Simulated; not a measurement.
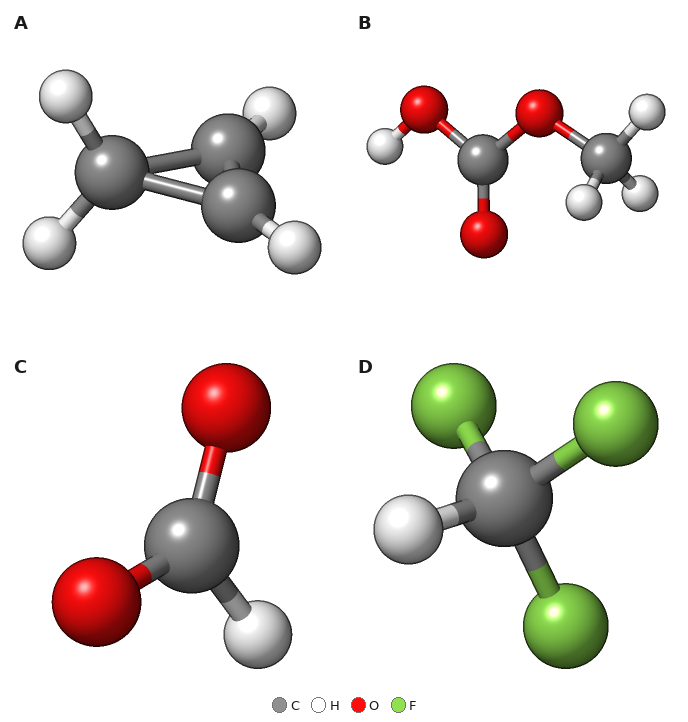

Simulated data, not a measurement (program: the program).

Q: Match each picture to its SMILES.
(1) FC(F)F
(2) C1=CC1
(3) O=C[O-]
(4) COC(=O)O

A: A is (2), B is (4), C is (3), D is (1).

Cost: 4 timed runs behind this (inputs of 4 to 9 atoms) took 1.7 to 4.7 s of wall time each, on 4 threads of various AMD EPYC, Arm Neoverse and Intel Xeon processors. The hosts were shared, and the program was a development build.
